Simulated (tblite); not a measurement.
**Single-point calculation, with input and output: LaLuAs$_{2}$**

System: LaLuAs$_{2}$ (4 atoms in the cell).
Method: with the settings of its input (tblite 0.8.0).

The structure was built on a prototype by a generator; it need not be a known phase. The run did not end well. The geometry comes from this level: r2SCAN. It belongs to a series of runs on one base structure; here: cluster = 3x3x3.

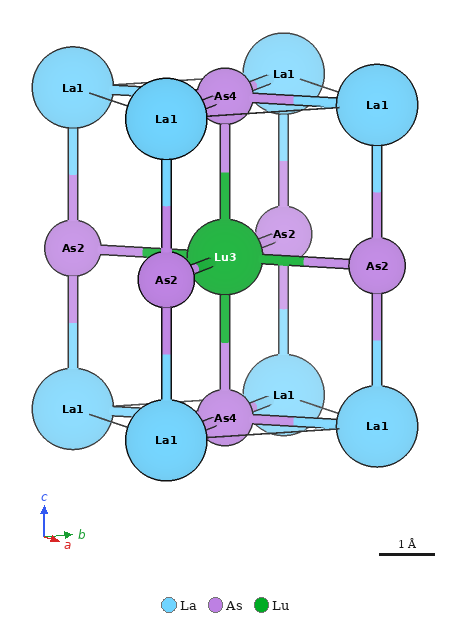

Figure 1. The input geometry (ball-and-stick view of the cell of the calculation, seen slightly off an axis; atoms are numbered from 1 in the order of the input). An atom can appear more than once, as a periodic image. Near neighbours in the periodic cell (some may lie outside the picture): La has 6 As at 2.98 to 2.99 Å; As has 2 La at 2.98 Å and 4 Lu at 2.99 Å; Lu has 6 As at 2.98 to 2.99 Å; As has 4 La at 2.99 Å and 2 Lu at 2.98 Å.

### What the run reported

| quantity | value |
| --- | --- |
| outcome | not converged |
| space group (tolerance 0.01 Å) | P4/mmm (123) |
| hardware | 1 thread of Arm Neoverse V2, 24 GiB of memory available, shared host |
| wall time | 68 s |
| peak memory | 0.22 GiB |

Settings chosen away from the usual ones: cluster = 3x3x3. The run did not converge. Its last values are not results.

### The input
```python
import json
from ase import Atoms
from ase.build import make_supercell
from ase.units import Bohr, GPa, Hartree
from tblite.interface import Calculator

atoms = Atoms(['La', 'As', 'Lu', 'As'],
              cell=[[4.22326005, 0.0, 0.0], [0.0, 4.22326005, 0.0], [0.0, 0.0, 5.95210472]],
              scaled_positions=[[0.0, 0.0, 0.0], [0.0, 0.0, 0.5], [0.5, 0.5, 0.5], [0.5, 0.5, 0.0]],
              pbc=True)
cluster = make_supercell(atoms, [[3, 0, 0], [0, 3, 0], [0, 0, 3]])
calc = Calculator('GFN2-xTB', cluster.numbers, cluster.positions / Bohr, lattice=cluster.cell[:] / Bohr, periodic=cluster.pbc)
calc.set('temperature', 0.02 / Hartree)
calc.set('max-iter', 150)
res = calc.singlepoint()
levels = res.get('orbital-energies') * Hartree
nv = round(res.get('orbital-occupations').sum() / 2)
cells = len(cluster) // len(atoms)
out = {'energy_per_cell': res.get('energy') * Hartree / cells, 'homo': levels[nv - 1], 'lumo': levels[nv],
       'stress': (-res.get('virial') * Hartree / cluster.get_volume() / GPa).tolist(), 'charges': res.get('charges')[:len(atoms)].tolist(), 'electrons': 2 * nv / cells}
json.dump(out, open('results.json', 'w'))
for key, value in out.items():
    print(key, value)
```

Launched with:
```bash
python run.py
```

### The program's output
```
------------------------------------------------------------
  cycle        total energy    energy error   density error
------------------------------------------------------------
      1     -183.8111995056  -1.8425726E+02   4.5062543E-01
      2     -45.04602141142   1.3876518E+02   9.4329872E-01
      3     -62.84800366551  -1.7801982E+01   1.0476929E+00
      4     -165.9717651452  -1.0312376E+02   6.5911742E-01
      5     -123.2351728743   4.2736592E+01   6.1232445E-01
      6      96.56357819474   2.1979875E+02   8.9419575E-01
      7      69.53070056565  -2.7032878E+01   9.5653755E-01
      8      184.9687707741   1.1543807E+02   9.9184888E-01
      9     -43.30941932675  -2.2827819E+02   7.8682701E-01
     10     -95.82275803440  -5.2513339E+01   7.1921931E-01
     11     -27.71056299968   6.8112195E+01   8.4510523E-01
     12     -59.33911441021  -3.1628551E+01   8.0747250E-01
     13     -16.04498238928   4.3294132E+01   8.1622707E-01
     14     -27.18143800846  -1.1136456E+01   7.7431744E-01
     15     -48.56314155026  -2.1381704E+01   7.5561815E-01
     16     -46.97052241514   1.5926191E+00   7.4263853E-01
     17     -47.36025418221  -3.8973177E-01   7.4439768E-01
     18     -43.20214287602   4.1581113E+00   7.3823869E-01
     19     -17.13485075139   2.6067292E+01   7.9014520E-01
     20     -27.56088986493  -1.0426039E+01   7.6119323E-01
     21      4.890780213099   3.2451670E+01   8.0355065E-01
     22     -63.83558038492  -6.8726361E+01   7.4574103E-01
     23     -63.88310814272  -4.7527758E-02   7.4761449E-01
     24     -63.44569513602   4.3741301E-01   7.4886373E-01
     25     -64.01017862022  -5.6448348E-01   7.4549194E-01
     26     -64.38561266369  -3.7543404E-01   7.4264860E-01
     27     -54.23822685368   1.0147386E+01   7.5379415E-01
     28     -68.71020006426  -1.4471973E+01   7.3085574E-01
     29     -59.72711836050   8.9830817E+00   7.5394571E-01
     30     -73.41312605819  -1.3686008E+01   7.2205208E-01
     31     -78.21943821349  -4.8063122E+00   7.2105436E-01
     32     -82.87876032467  -4.6593221E+00   7.0986686E-01
     33     -98.36679651553  -1.5488036E+01   6.8323237E-01
     34     -82.99459126675   1.5372205E+01   7.1686018E-01
     35     -100.1421273263  -1.7147536E+01   6.3904840E-01
     36     -112.7585916619  -1.2616464E+01   6.6938689E-01
     37     -125.2508044678  -1.2492213E+01   6.7237721E-01
     38     -114.7632359779   1.0487568E+01   6.7481261E-01
     39     -85.84970304860   2.8913533E+01   6.8829948E-01
     40     -118.6409718147  -3.2791269E+01   6.4462832E-01
     41     -119.7224120541  -1.0814402E+00   6.4778006E-01
     42     -111.4306052898   8.2918068E+00   6.7587445E-01
     43     -116.5346671548  -5.1040619E+00   6.6681363E-01
     44     -125.7840162426  -9.2493491E+00   6.4765150E-01
     45     -113.1674017145   1.2616615E+01   6.4547707E-01
     46     -88.09326356680   2.5074138E+01   6.7576849E-01
     47     -99.69564564633  -1.1602382E+01   6.7767085E-01
     48     -93.72055944443   5.9750862E+00   6.8677497E-01
     49     -83.29942704969   1.0421132E+01   7.1171940E-01
     50     -107.2845941495  -2.3985167E+01   6.7936987E-01
     51     -104.0341520066   3.2504421E+00   6.8060864E-01
     52     -99.41566228532   4.6184897E+00   6.8815521E-01
     53     -99.76288595745  -3.4722367E-01   6.8766384E-01
     54     -104.2770335749  -4.5141476E+00   6.6241676E-01
     55     -120.6519593693  -1.6374926E+01   6.5264850E-01
     56     -125.3820171455  -4.7300578E+00   6.4081717E-01
     57     -120.8908918103   4.4911253E+00   6.3475225E-01
     58     -119.8660706942   1.0248211E+00   6.3760957E-01
     59     -112.4304653401   7.4356054E+00   6.5180601E-01
     60     -112.6295117987  -1.9904646E-01   6.4757053E-01
     61     -116.5426423937  -3.9131306E+00   6.4395059E-01
     62     -121.6337350011  -5.0910926E+00   6.4506232E-01
     63     -120.5522507769   1.0814842E+00   6.4670016E-01
     64     -125.0832159757  -4.5309652E+00   6.4014186E-01
     65     -116.5705205528   8.5126954E+00   6.6494600E-01
     66     -122.8217200694  -6.2511995E+00   6.3308291E-01
     67     -124.9596364718  -2.1379164E+00   6.3074357E-01
     68     -110.8866686865   1.4072968E+01   6.4277349E-01
     69     -105.1157463882   5.7709223E+00   6.4652113E-01
     70     -117.1094656693  -1.1993719E+01   6.2169361E-01
     71     -120.0704497699  -2.9609841E+00   6.2180874E-01
     72     -124.3679839782  -4.2975342E+00   6.1377226E-01
     73     -120.2138118911   4.1541721E+00   6.2726960E-01
     74     -125.1646357186  -4.9508238E+00   6.2687877E-01
     75     -124.8354099681   3.2922575E-01   6.2767145E-01
     76     -125.4216589487  -5.8624898E-01   6.2629945E-01
     77     -127.9762326792  -2.5545737E+00   6.1943711E-01
     78     -124.4469656453   3.5292670E+00   6.2429740E-01
     79     -125.2087837094  -7.6181806E-01   6.2229178E-01
     80     -127.1309750921  -1.9221914E+00   6.1896316E-01
     81     -124.8624968244   2.2684783E+00   6.1453346E-01
     82     -123.8285649233   1.0339319E+00   6.1713900E-01
     83     -127.4123113502  -3.5837464E+00   6.1239725E-01
     84     -129.2443681092  -1.8320568E+00   6.0931459E-01
     85     -145.0925648098  -1.5848197E+01   5.7039187E-01
     86     -143.8442703159   1.2482945E+00   5.6945180E-01
     87     -136.3996305360   7.4446398E+00   5.7791389E-01
     88     -142.3803476926  -5.9807172E+00   5.7160355E-01
     89     -136.9733134723   5.4070342E+00   5.8194356E-01
     90     -139.2262454951  -2.2529320E+00   5.7606727E-01
     91     -134.5650540507   4.6611914E+00   5.8514128E-01
     92     -132.4385166543   2.1265374E+00   5.9246288E-01
     93     -132.2001507134   2.3836594E-01   5.9449464E-01
     94     -136.1678524850  -3.9677018E+00   5.7741201E-01
     95     -136.5204755242  -3.5262304E-01   5.6913181E-01
     96     -137.1911771331  -6.7070161E-01   5.6673457E-01
     97     -135.1707221114   2.0204550E+00   5.6298728E-01
     98     -135.8064852685  -6.3576316E-01   5.7137316E-01
     99     -136.5444027274  -7.3791746E-01   5.7111036E-01
    100     -126.6806742880   9.8637284E+00   5.7887000E-01
    101     -137.3164146085  -1.0635740E+01   5.5958494E-01
    102     -133.7841763362   3.5322383E+00   5.7107076E-01
    103     -135.9064294010  -2.1222531E+00   5.7043212E-01
    104     -124.3046430231   1.1601786E+01   5.7985052E-01
    105     -116.8816076425   7.4230354E+00   5.8703630E-01
    106     -118.8759032105  -1.9942956E+00   5.8438092E-01
    107     -110.2644822781   8.6114209E+00   5.9009974E-01
    108     -110.3030140845  -3.8531806E-02   5.8705659E-01
    109     -108.6012042047   1.7018099E+00   5.9012517E-01
    110     -106.7359838884   1.8652203E+00   5.9369012E-01
    111     -113.4290157341  -6.6930318E+00   5.8840935E-01
    112     -126.1028594125  -1.2673844E+01   5.6957640E-01
    113     -125.7152974774   3.8756194E-01   5.7010308E-01
    114     -133.4974879816  -7.7821905E+00   5.5722090E-01
    115     -125.4988540004   7.9986340E+00   5.7269455E-01
    116     -125.0044270959   4.9442690E-01   5.7395401E-01
    117     -125.7006931595  -6.9626606E-01   5.7514827E-01
    118     -124.9825649552   7.1812820E-01   5.6755092E-01
    119     -123.3496221515   1.6329428E+00   5.6546569E-01
    120     -110.7147696970   1.2634852E+01   5.4873782E-01
    121     -114.8459309294  -4.1311612E+00   5.4209693E-01
    122     -113.9003252923   9.4560564E-01   5.4460986E-01
    123     -113.4459228177   4.5440247E-01   5.4551988E-01
    124     -103.4964286259   9.9494942E+00   5.5484344E-01
    125     -109.9685571748  -6.4721285E+00   5.3915926E-01
    126     -112.0758884838  -2.1073313E+00   5.3261399E-01
    127     -110.7306009492   1.3452875E+00   5.4126976E-01
    128     -110.9378817624  -2.0728081E-01   5.5206738E-01
    129     -105.7322120584   5.2056697E+00   5.6259429E-01
    130     -102.9770366757   2.7551754E+00   5.7517613E-01
    131     -102.1084391289   8.6859755E-01   5.7273445E-01
    132     -105.6367095055  -3.5282704E+00   5.6929539E-01
    133     -121.1899430716  -1.5553234E+01   5.3353458E-01
    134     -123.1755944588  -1.9856514E+00   5.2827260E-01
    135     -123.7198360375  -5.4424158E-01   5.2587373E-01
    136     -126.2643549959  -2.5445190E+00   5.2276504E-01
    137     -120.3110059308   5.9533491E+00   5.3595740E-01
    138     -117.2979352162   3.0130707E+00   5.4423067E-01
    139     -128.4429399369  -1.1145005E+01   5.2849841E-01
    140     -125.6705901869   2.7723498E+00   5.3452536E-01
    141     -127.0584508759  -1.3878607E+00   5.3228046E-01
    142     -128.5674542427  -1.5090034E+00   5.2459207E-01
    143     -124.7400564527   3.8273978E+00   5.3478785E-01
    144     -124.1461286429   5.9392781E-01   5.3600795E-01
    145     -123.3630715456   7.8305710E-01   5.3238934E-01
    146     -120.2392714907   3.1238001E+00   5.3676756E-01
    147     -119.5997780061   6.3949348E-01   5.3927360E-01
    148     -122.1096619939  -2.5098840E+00   5.3208957E-01
    149     -122.3620417335  -2.5237974E-01   5.3106324E-01
    150     -123.5950163901  -1.2329747E+00   5.2741855E-01
------------------------------------------------------------

 total:                            1 min, 7.342 sec
tblite.exceptions.TBLiteRuntimeError: SCF not converged in 150 cycles
```
